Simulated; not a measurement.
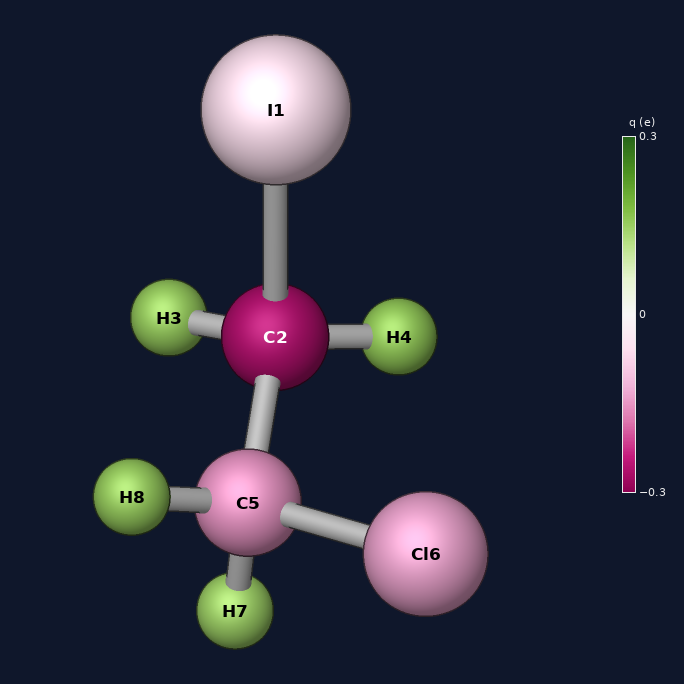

Atoms are coloured by their Mulliken charges. The geometry was computed by an optimisation with PBE0-D4/def2-TZVP. Method: RKS PBE0-D4/def2-TZVP, core potentials on I.

Give the Mulliken charges atom by atom.

```
atom  value (e)
  I1      −0.06
  C2      −0.26
  H3       0.15
  H4       0.16
  C5      −0.15
 Cl6      −0.14
  H7       0.15
  H8       0.15
```

Mulliken values depend strongly on the basis set and can even reverse the polarity of a bond.

Timing: the PBE0-D4/def2-TZVP run behind this (8 atoms in its input) took 20 s (wall time) on 4 threads of Intel Xeon 6975P-C. The host was shared, so the time is rough. The program was a development build.
